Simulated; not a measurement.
# Molecular dynamics, with input and output: ZrHCl3OF (part 1 of 4)

System: ZrHCl3OF, multiplicity 2.
Method: UKS PBE/def2-SVP.

It belongs to a series of runs on one base structure; here: dynamics from the highest image of the converged band. Figures and captions count atoms from 1; the log counts them from 0 in places.

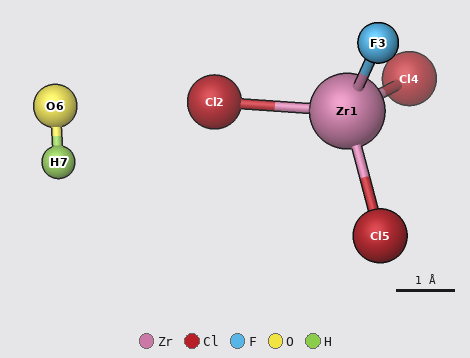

Figure 1. The input geometry (ball-and-stick view, seen at a tilt; atoms are numbered from 1 in the order of the input). Sticks mark near contacts. Bond lengths as drawn: Cl–Zr 2.34 to 2.35 Å, F–Zr 1.89 Å and H–O 0.99 Å.

### Input
```yaml
crystal:
  periodic: [false, false, false]
  atoms:
    - { symbol: Zr, position_ang: [-0.012034, 0.017461, -0.035964] }
    - { symbol: Cl, position_ang: [0.071745, 0.079832, 2.307026] }
    - { symbol: F, position_ang: [1.754224, 0.003497, -0.718116] }
    - { symbol: Cl, position_ang: [-1.132379, 1.904889, -0.847169] }
    - { symbol: Cl, position_ang: [-1.116648, -1.923173, -0.739655] }
    - { symbol: O, position_ang: [0.013388, -0.056294, 5.107172] }
    - { symbol: H, position_ang: [-0.599397, -0.827314, 5.016106] }
magnetization:
  spin_polarized: true
  initial_magnetization: 1
basis:
  gaussian: { orbitals: def2-SVP }
hamiltonian:
  xc: pbe
md:
  timestep: 0.5
  n_steps: 100
  ensemble: nve
  temperature: 100.0
  initial_velocities: maxwell_boltzmann
  seed: 6327
```

Run on 4 threads of Intel Xeon @ 2.50GHz (Skylake/Cascade Lake), 32 GiB of memory available, shared host.

Launch command:
```bash
dft run input.yaml --threads 4 --pin off --max-ram 5120MiB --backend cpu --events-out ev --progress --plain --runs-dir out
```

### Log
```
Engine: dft, x86_64-unknown-linux-gnu
Functional definition: PBE
  parameter kappa = 0.804
  parameter beta = 0.06672455060314922
  exchange = pbe_x(kappa = kappa, mu = beta*pi^2/3)
  correlation = pbe_c(beta = beta)
1212 factors; their error is unknown
mean field evaluation 1: about -43581.1311 eV, gradient 5.5e1 eV
mean field evaluation 2: about -43169.6977 eV, gradient 2.1e2 eV
mean field evaluation 4: about -43594.9427 eV, gradient 3.1e1 eV
mean field evaluation 8: about -43599.6348 eV, gradient 7.9e-1 eV
mean field evaluation 16: about -43599.5812 eV, gradient 5.6e-3 eV
mean field evaluation 32: about -43599.6558 eV, gradient 3.1e-5 eV
mean field -43599.65583673 eV, -1602.2577990918 hartree, gradient 2.5e-6 eV, S^2 0.751602; 3 other end points of the search recorded, 0 dependent functions left out
the calculation of the forces begins
reference -43599.65591608 eV, -1602.2578020079 hartree; 41, 40 occupied and 77, 78 virtual orbitals, 1212 factors
md step     0: t =     0.00 fs  T =   100.0 K  F+E_penalty+E_count = -43599.65583673 eV  E_kin = 0.064630 eV  conserved = -43599.59120673 eV  (181 SCF iters)
these checks for a lower state are left out or cut short: starts, cluster_reference, orbital_swaps, neighbouring_geometries, increment
1212 factors; their error is unknown
mean field evaluation 64: about -43599.6558 eV, gradient 1.8e-5 eV
mean field -43599.65579121 eV, -1602.2577974189 hartree, gradient 2.1e-7 eV, S^2 0.751603; 0 other end points of the search recorded, 0 dependent functions left out
the calculation of the forces begins
reference -43599.65587057 eV, -1602.2578003353 hartree; 41, 40 occupied and 77, 78 virtual orbitals, 1212 factors
md step     1: t =     0.50 fs  T =    99.9 K  F+E_penalty+E_count = -43599.65579121 eV  E_kin = 0.064584 eV  conserved = -43599.59120691 eV  (96 SCF iters)
[... from here on the SCF iterations and repeated set-up lines of each step are left out, up to the last step ...]
md step     2: t =     1.00 fs  T =    99.8 K  F+E_penalty+E_count = -43599.65571019 eV  E_kin = 0.064503 eV  conserved = -43599.59120722 eV  (98 SCF iters)
md step     3: t =     1.50 fs  T =    99.6 K  F+E_penalty+E_count = -43599.65559066 eV  E_kin = 0.064383 eV  conserved = -43599.59120750 eV  (99 SCF iters)
md step     4: t =     2.00 fs  T =    99.4 K  F+E_penalty+E_count = -43599.65543065 eV  E_kin = 0.064223 eV  conserved = -43599.59120762 eV  (100 SCF iters)
md step     5: t =     2.50 fs  T =    99.1 K  F+E_penalty+E_count = -43599.65523133 eV  E_kin = 0.064024 eV  conserved = -43599.59120748 eV  (97 SCF iters)
md step     6: t =     3.00 fs  T =    98.7 K  F+E_penalty+E_count = -43599.65499784 eV  E_kin = 0.063791 eV  conserved = -43599.59120712 eV  (99 SCF iters)
md step     7: t =     3.50 fs  T =    98.3 K  F+E_penalty+E_count = -43599.65473840 eV  E_kin = 0.063532 eV  conserved = -43599.59120667 eV  (97 SCF iters)
md step     8: t =     4.00 fs  T =    97.9 K  F+E_penalty+E_count = -43599.65446203 eV  E_kin = 0.063256 eV  conserved = -43599.59120615 eV  (97 SCF iters)
md step     9: t =     4.50 fs  T =    97.4 K  F+E_penalty+E_count = -43599.65417632 eV  E_kin = 0.062970 eV  conserved = -43599.59120599 eV  (98 SCF iters)
md step    10: t =     5.00 fs  T =    97.0 K  F+E_penalty+E_count = -43599.65388434 eV  E_kin = 0.062678 eV  conserved = -43599.59120604 eV  (99 SCF iters)
md step    11: t =     5.50 fs  T =    96.5 K  F+E_penalty+E_count = -43599.65358463 eV  E_kin = 0.062378 eV  conserved = -43599.59120627 eV  (98 SCF iters)
md step    12: t =     6.00 fs  T =    96.0 K  F+E_penalty+E_count = -43599.65327198 eV  E_kin = 0.062065 eV  conserved = -43599.59120654 eV  (98 SCF iters)
md step    13: t =     6.50 fs  T =    95.5 K  F+E_penalty+E_count = -43599.65293984 eV  E_kin = 0.061733 eV  conserved = -43599.59120668 eV  (95 SCF iters)
md step    14: t =     7.00 fs  T =    95.0 K  F+E_penalty+E_count = -43599.65258306 eV  E_kin = 0.061376 eV  conserved = -43599.59120657 eV  (97 SCF iters)
md step    15: t =     7.50 fs  T =    94.4 K  F+E_penalty+E_count = -43599.65219997 eV  E_kin = 0.060994 eV  conserved = -43599.59120623 eV  (95 SCF iters)
md step    16: t =     8.00 fs  T =    93.7 K  F+E_penalty+E_count = -43599.65179283 eV  E_kin = 0.060587 eV  conserved = -43599.59120573 eV  (100 SCF iters)
md step    17: t =     8.50 fs  T =    93.1 K  F+E_penalty+E_count = -43599.65136674 eV  E_kin = 0.060162 eV  conserved = -43599.59120522 eV  (96 SCF iters)
md step    18: t =     9.00 fs  T =    92.4 K  F+E_penalty+E_count = -43599.65092760 eV  E_kin = 0.059723 eV  conserved = -43599.59120500 eV  (95 SCF iters)
md step    19: t =     9.50 fs  T =    91.7 K  F+E_penalty+E_count = -43599.65047932 eV  E_kin = 0.059274 eV  conserved = -43599.59120492 eV  (93 SCF iters)
md step    20: t =    10.00 fs  T =    91.0 K  F+E_penalty+E_count = -43599.65002329 eV  E_kin = 0.058818 eV  conserved = -43599.59120507 eV  (92 SCF iters)
md step    21: t =    10.50 fs  T =    90.3 K  F+E_penalty+E_count = -43599.64955841 eV  E_kin = 0.058353 eV  conserved = -43599.59120530 eV  (93 SCF iters)
md step    22: t =    11.00 fs  T =    89.6 K  F+E_penalty+E_count = -43599.64908292 eV  E_kin = 0.057877 eV  conserved = -43599.59120547 eV  (55 SCF iters)
md step    23: t =    11.50 fs  T =    88.8 K  F+E_penalty+E_count = -43599.64859671 eV  E_kin = 0.057391 eV  conserved = -43599.59120544 eV  (55 SCF iters)
md step    24: t =    12.00 fs  T =    88.0 K  F+E_penalty+E_count = -43599.64810273 eV  E_kin = 0.056898 eV  conserved = -43599.59120489 eV  (54 SCF iters)
md step    25: t =    12.50 fs  T =    87.3 K  F+E_penalty+E_count = -43599.64760834 eV  E_kin = 0.056404 eV  conserved = -43599.59120445 eV  (54 SCF iters)
md step    26: t =    13.00 fs  T =    86.5 K  F+E_penalty+E_count = -43599.64712228 eV  E_kin = 0.055918 eV  conserved = -43599.59120399 eV  (55 SCF iters)
md step    27: t =    13.50 fs  T =    85.8 K  F+E_penalty+E_count = -43599.64665330 eV  E_kin = 0.055450 eV  conserved = -43599.59120367 eV  (56 SCF iters)
md step    28: t =    14.00 fs  T =    85.1 K  F+E_penalty+E_count = -43599.64620732 eV  E_kin = 0.055004 eV  conserved = -43599.59120367 eV  (53 SCF iters)
md step    29: t =    14.50 fs  T =    84.5 K  F+E_penalty+E_count = -43599.64578548 eV  E_kin = 0.054582 eV  conserved = -43599.59120381 eV  (53 SCF iters)
md step    30: t =    15.00 fs  T =    83.8 K  F+E_penalty+E_count = -43599.64538464 eV  E_kin = 0.054181 eV  conserved = -43599.59120409 eV  (91 SCF iters)
md step    31: t =    15.50 fs  T =    83.2 K  F+E_penalty+E_count = -43599.64499864 eV  E_kin = 0.053794 eV  conserved = -43599.59120435 eV  (94 SCF iters)
md step    32: t =    16.00 fs  T =    82.6 K  F+E_penalty+E_count = -43599.64462102 eV  E_kin = 0.053417 eV  conserved = -43599.59120446 eV  (95 SCF iters)
md step    33: t =    16.50 fs  T =    82.1 K  F+E_penalty+E_count = -43599.64424758 eV  E_kin = 0.053043 eV  conserved = -43599.59120432 eV  (95 SCF iters)
md step    34: t =    17.00 fs  T =    81.5 K  F+E_penalty+E_count = -43599.64387787 eV  E_kin = 0.052674 eV  conserved = -43599.59120396 eV  (96 SCF iters)
md step    35: t =    17.50 fs  T =    80.9 K  F+E_penalty+E_count = -43599.64351498 eV  E_kin = 0.052311 eV  conserved = -43599.59120352 eV  (97 SCF iters)
md step    36: t =    18.00 fs  T =    80.4 K  F+E_penalty+E_count = -43599.64316380 eV  E_kin = 0.051961 eV  conserved = -43599.59120317 eV  (96 SCF iters)
md step    37: t =    18.50 fs  T =    79.9 K  F+E_penalty+E_count = -43599.64282868 eV  E_kin = 0.051626 eV  conserved = -43599.59120302 eV  (102 SCF iters)
md step    38: t =    19.00 fs  T =    79.4 K  F+E_penalty+E_count = -43599.64251142 eV  E_kin = 0.051308 eV  conserved = -43599.59120314 eV  (96 SCF iters)
md step    39: t =    19.50 fs  T =    78.9 K  F+E_penalty+E_count = -43599.64221069 eV  E_kin = 0.051007 eV  conserved = -43599.59120344 eV  (96 SCF iters)
md step    40: t =    20.00 fs  T =    78.5 K  F+E_penalty+E_count = -43599.64192302 eV  E_kin = 0.050719 eV  conserved = -43599.59120378 eV  (151 SCF iters)
md step    41: t =    20.50 fs  T =    78.0 K  F+E_penalty+E_count = -43599.64164497 eV  E_kin = 0.050441 eV  conserved = -43599.59120400 eV  (106 SCF iters)
md step    42: t =    21.00 fs  T =    77.6 K  F+E_penalty+E_count = -43599.64137537 eV  E_kin = 0.050171 eV  conserved = -43599.59120399 eV  (105 SCF iters)
md step    43: t =    21.50 fs  T =    77.2 K  F+E_penalty+E_count = -43599.64111658 eV  E_kin = 0.049913 eV  conserved = -43599.59120376 eV  (105 SCF iters)
md step    44: t =    22.00 fs  T =    76.9 K  F+E_penalty+E_count = -43599.64087416 eV  E_kin = 0.049671 eV  conserved = -43599.59120337 eV  (106 SCF iters)
md step    45: t =    22.50 fs  T =    76.5 K  F+E_penalty+E_count = -43599.64065517 eV  E_kin = 0.049452 eV  conserved = -43599.59120307 eV  (105 SCF iters)
md step    46: t =    23.00 fs  T =    76.2 K  F+E_penalty+E_count = -43599.64046530 eV  E_kin = 0.049262 eV  conserved = -43599.59120295 eV  (103 SCF iters)
md step    47: t =    23.50 fs  T =    76.0 K  F+E_penalty+E_count = -43599.64030672 eV  E_kin = 0.049104 eV  conserved = -43599.59120311 eV  (107 SCF iters)
md step    48: t =    24.00 fs  T =    75.8 K  F+E_penalty+E_count = -43599.64017696 eV  E_kin = 0.048974 eV  conserved = -43599.59120344 eV  (103 SCF iters)
md step    49: t =    24.50 fs  T =    75.6 K  F+E_penalty+E_count = -43599.64006959 eV  E_kin = 0.048866 eV  conserved = -43599.59120375 eV  (104 SCF iters)
md step    50: t =    25.00 fs  T =    75.5 K  F+E_penalty+E_count = -43599.63997664 eV  E_kin = 0.048773 eV  conserved = -43599.59120408 eV  (103 SCF iters)
md step    51: t =    25.50 fs  T =    75.3 K  F+E_penalty+E_count = -43599.63989068 eV  E_kin = 0.048686 eV  conserved = -43599.59120421 eV  (103 SCF iters)
md step    52: t =    26.00 fs  T =    75.2 K  F+E_penalty+E_count = -43599.63980750 eV  E_kin = 0.048603 eV  conserved = -43599.59120409 eV  (106 SCF iters)
md step    53: t =    26.50 fs  T =    75.1 K  F+E_penalty+E_count = -43599.63972674 eV  E_kin = 0.048523 eV  conserved = -43599.59120379 eV  (106 SCF iters)
md step    54: t =    27.00 fs  T =    75.0 K  F+E_penalty+E_count = -43599.63965109 eV  E_kin = 0.048448 eV  conserved = -43599.59120347 eV  (106 SCF iters)
md step    55: t =    27.50 fs  T =    74.9 K  F+E_penalty+E_count = -43599.63958410 eV  E_kin = 0.048381 eV  conserved = -43599.59120329 eV  (106 SCF iters)
md step    56: t =    28.00 fs  T =    74.8 K  F+E_penalty+E_count = -43599.63952781 eV  E_kin = 0.048324 eV  conserved = -43599.59120334 eV  (103 SCF iters)
md step    57: t =    28.50 fs  T =    74.7 K  F+E_penalty+E_count = -43599.63948128 eV  E_kin = 0.048278 eV  conserved = -43599.59120364 eV  (97 SCF iters)
md step    58: t =    29.00 fs  T =    74.6 K  F+E_penalty+E_count = -43599.63944069 eV  E_kin = 0.048237 eV  conserved = -43599.59120419 eV  (91 SCF iters)
md step    59: t =    29.50 fs  T =    74.6 K  F+E_penalty+E_count = -43599.63940043 eV  E_kin = 0.048196 eV  conserved = -43599.59120451 eV  (94 SCF iters)
md step    60: t =    30.00 fs  T =    74.5 K  F+E_penalty+E_count = -43599.63935675 eV  E_kin = 0.048152 eV  conserved = -43599.59120499 eV  (93 SCF iters)
md step    61: t =    30.50 fs  T =    74.4 K  F+E_penalty+E_count = -43599.63930778 eV  E_kin = 0.048103 eV  conserved = -43599.59120496 eV  (96 SCF iters)
md step    62: t =    31.00 fs  T =    74.3 K  F+E_penalty+E_count = -43599.63925635 eV  E_kin = 0.048052 eV  conserved = -43599.59120472 eV  (90 SCF iters)
md step    63: t =    31.50 fs  T =    74.3 K  F+E_penalty+E_count = -43599.63920788 eV  E_kin = 0.048003 eV  conserved = -43599.59120442 eV  (95 SCF iters)
md step    64: t =    32.00 fs  T =    74.2 K  F+E_penalty+E_count = -43599.63916842 eV  E_kin = 0.047964 eV  conserved = -43599.59120420 eV  (96 SCF iters)
md step    65: t =    32.50 fs  T =    74.2 K  F+E_penalty+E_count = -43599.63914200 eV  E_kin = 0.047938 eV  conserved = -43599.59120420 eV  (91 SCF iters)
md step    66: t =    33.00 fs  T =    74.2 K  F+E_penalty+E_count = -43599.63912877 eV  E_kin = 0.047924 eV  conserved = -43599.59120443 eV  (93 SCF iters)
md step    67: t =    33.50 fs  T =    74.1 K  F+E_penalty+E_count = -43599.63912455 eV  E_kin = 0.047920 eV  conserved = -43599.59120483 eV  (91 SCF iters)
md step    68: t =    34.00 fs  T =    74.1 K  F+E_penalty+E_count = -43599.63912220 eV  E_kin = 0.047917 eV  conserved = -43599.59120537 eV  (89 SCF iters)
md step    69: t =    34.50 fs  T =    74.1 K  F+E_penalty+E_count = -43599.63911355 eV  E_kin = 0.047908 eV  conserved = -43599.59120563 eV  (94 SCF iters)
md step    70: t =    35.00 fs  T =    74.1 K  F+E_penalty+E_count = -43599.63909278 eV  E_kin = 0.047887 eV  conserved = -43599.59120565 eV  (94 SCF iters)
md step    71: t =    35.50 fs  T =    74.0 K  F+E_penalty+E_count = -43599.63905762 eV  E_kin = 0.047852 eV  conserved = -43599.59120545 eV  (152 SCF iters)
md step    72: t =    36.00 fs  T =    74.0 K  F+E_penalty+E_count = -43599.63900951 eV  E_kin = 0.047804 eV  conserved = -43599.59120511 eV  (101 SCF iters)
md step    73: t =    36.50 fs  T =    73.9 K  F+E_penalty+E_count = -43599.63895224 eV  E_kin = 0.047747 eV  conserved = -43599.59120481 eV  (91 SCF iters)
md step    74: t =    37.00 fs  T =    73.8 K  F+E_penalty+E_count = -43599.63888948 eV  E_kin = 0.047685 eV  conserved = -43599.59120469 eV  (98 SCF iters)
md step    75: t =    37.50 fs  T =    73.7 K  F+E_penalty+E_count = -43599.63882266 eV  E_kin = 0.047618 eV  conserved = -43599.59120483 eV  (98 SCF iters)
md step    76: t =    38.00 fs  T =    73.6 K  F+E_penalty+E_count = -43599.63874987 eV  E_kin = 0.047545 eV  conserved = -43599.59120503 eV  (105 SCF iters)
md step    77: t =    38.50 fs  T =    73.4 K  F+E_penalty+E_count = -43599.63866715 eV  E_kin = 0.047462 eV  conserved = -43599.59120542 eV  (106 SCF iters)
md step    78: t =    39.00 fs  T =    73.3 K  F+E_penalty+E_count = -43599.63856974 eV  E_kin = 0.047364 eV  conserved = -43599.59120572 eV  (105 SCF iters)
md step    79: t =    39.50 fs  T =    73.1 K  F+E_penalty+E_count = -43599.63845496 eV  E_kin = 0.047249 eV  conserved = -43599.59120577 eV  (105 SCF iters)
md step    80: t =    40.00 fs  T =    72.9 K  F+E_penalty+E_count = -43599.63832382 eV  E_kin = 0.047118 eV  conserved = -43599.59120559 eV  (106 SCF iters)
md step    81: t =    40.50 fs  T =    72.7 K  F+E_penalty+E_count = -43599.63818104 eV  E_kin = 0.046976 eV  conserved = -43599.59120524 eV  (105 SCF iters)
md step    82: t =    41.00 fs  T =    72.5 K  F+E_penalty+E_count = -43599.63803330 eV  E_kin = 0.046829 eV  conserved = -43599.59120461 eV  (114 SCF iters)
md step    83: t =    41.50 fs  T =    72.2 K  F+E_penalty+E_count = -43599.63788778 eV  E_kin = 0.046683 eV  conserved = -43599.59120439 eV  (110 SCF iters)
md step    84: t =    42.00 fs  T =    72.0 K  F+E_penalty+E_count = -43599.63774815 eV  E_kin = 0.046544 eV  conserved = -43599.59120447 eV  (109 SCF iters)
md step    85: t =    42.50 fs  T =    71.8 K  F+E_penalty+E_count = -43599.63761392 eV  E_kin = 0.046409 eV  conserved = -43599.59120470 eV  (115 SCF iters)
md step    86: t =    43.00 fs  T =    71.6 K  F+E_penalty+E_count = -43599.63748085 eV  E_kin = 0.046276 eV  conserved = -43599.59120504 eV  (111 SCF iters)
md step    87: t =    43.50 fs  T =    71.4 K  F+E_penalty+E_count = -43599.63734237 eV  E_kin = 0.046137 eV  conserved = -43599.59120533 eV  (113 SCF iters)
md step    88: t =    44.00 fs  T =    71.2 K  F+E_penalty+E_count = -43599.63719248 eV  E_kin = 0.045987 eV  conserved = -43599.59120555 eV  (108 SCF iters)
md step    89: t =    44.50 fs  T =    70.9 K  F+E_penalty+E_count = -43599.63702752 eV  E_kin = 0.045822 eV  conserved = -43599.59120540 eV  (109 SCF iters)
md step    90: t =    45.00 fs  T =    70.6 K  F+E_penalty+E_count = -43599.63684806 eV  E_kin = 0.045643 eV  conserved = -43599.59120505 eV  (110 SCF iters)
md step    91: t =    45.50 fs  T =    70.3 K  F+E_penalty+E_count = -43599.63665788 eV  E_kin = 0.045453 eV  conserved = -43599.59120464 eV  (123 SCF iters)
md step    92: t =    46.00 fs  T =    70.0 K  F+E_penalty+E_count = -43599.63646208 eV  E_kin = 0.045258 eV  conserved = -43599.59120433 eV  (109 SCF iters)
md step    93: t =    46.50 fs  T =    69.7 K  F+E_penalty+E_count = -43599.63626476 eV  E_kin = 0.045061 eV  conserved = -43599.59120424 eV  (108 SCF iters)
md step    94: t =    47.00 fs  T =    69.4 K  F+E_penalty+E_count = -43599.63606716 eV  E_kin = 0.044863 eV  conserved = -43599.59120440 eV  (107 SCF iters)
md step    95: t =    47.50 fs  T =    69.1 K  F+E_penalty+E_count = -43599.63586744 eV  E_kin = 0.044663 eV  conserved = -43599.59120471 eV  (108 SCF iters)
md step    96: t =    48.00 fs  T =    68.8 K  F+E_penalty+E_count = -43599.63566199 eV  E_kin = 0.044457 eV  conserved = -43599.59120501 eV  (110 SCF iters)
md step    97: t =    48.50 fs  T =    68.5 K  F+E_penalty+E_count = -43599.63544777 eV  E_kin = 0.044243 eV  conserved = -43599.59120515 eV  (113 SCF iters)
md step    98: t =    49.00 fs  T =    68.1 K  F+E_penalty+E_count = -43599.63522448 eV  E_kin = 0.044019 eV  conserved = -43599.59120503 eV  (109 SCF iters)
md step    99: t =    49.50 fs  T =    67.8 K  F+E_penalty+E_count = -43599.63499580 eV  E_kin = 0.043791 eV  conserved = -43599.59120470 eV  (111 SCF iters)
these checks for a lower state are left out or cut short: starts, cluster_reference, orbital_swaps, neighbouring_geometries, increment
1212 factors; their error is unknown
mean field evaluation 1984: about -43599.6348 eV, gradient 5.9e-5 eV
mean field -43599.63476863 eV, -1602.2570248534 hartree, gradient 8.7e-8 eV, S^2 0.751602; 0 other end points of the search recorded, 0 dependent functions left out
the calculation of the forces begins
reference -43599.63484842 eV, -1602.2570277857 hartree; 41, 40 occupied and 77, 78 virtual orbitals, 1212 factors
1212 factors; their error is unknown
mean field evaluation 2016: about -43599.6086 eV, gradient 1.5e0 eV
mean field -43599.63476863 eV, -1602.2570248534 hartree, gradient 8.7e-8 eV, S^2 0.751602; 4 other end points of the search recorded, 0 dependent functions left out
the calculation of the forces begins
reference -43599.63484842 eV, -1602.2570277857 hartree; 41, 40 occupied and 77, 78 virtual orbitals, 1212 factors
md step   100: t =    50.00 fs  T =    67.4 K  F+E_penalty+E_count = -43599.63476863 eV  E_kin = 0.043564 eV  conserved = -43599.59120427 eV  (154 SCF iters)
```

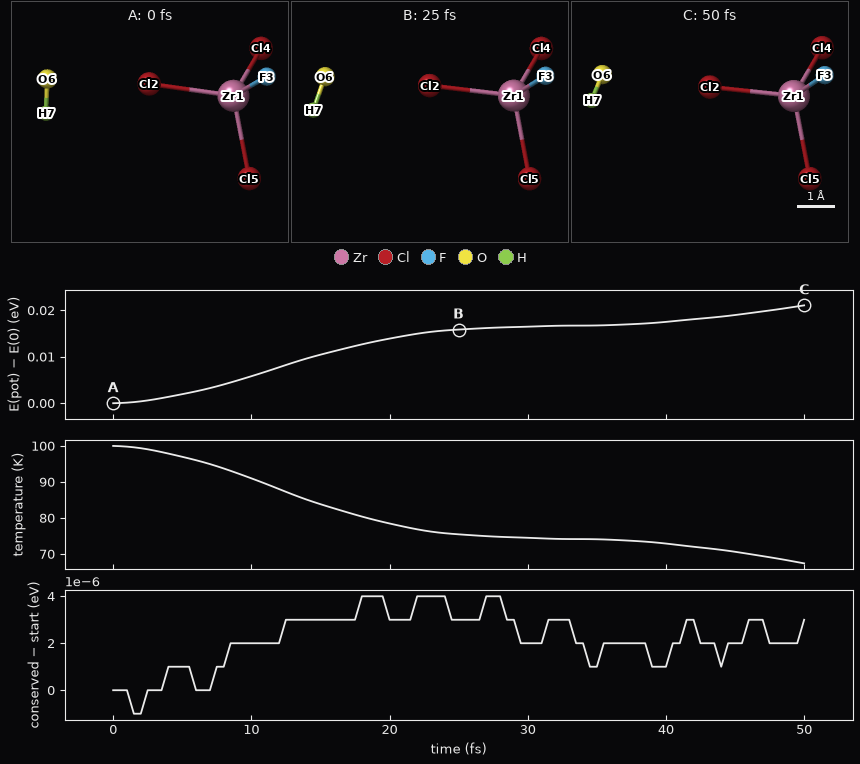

Figure 2. Frames of the molecular dynamics (ball-and-stick, seen at a tilt) above the curves, on which the letters mark them. The trajectory kept here has 101 frames over 50 fs. The temperature starts at 100 K, ranges from 67 to 100 K and averages 73 K over the second half. The potential energy ends 0.021 eV above its first value. The conserved quantity stays within 5e-06 eV. After an unweighted best fit of the last frame on the first, the root-mean-square displacement is 0.33 Å, and H7 has moved furthest (0.69 Å).

The PBE/def2-SVP dynamics run behind this (7 atoms in its input) took 14 min of wall time on 4 threads of Intel Xeon Platinum 8259CL (Skylake/Cascade Lake). The machine was shared, so the time is rough. The program was a development build.
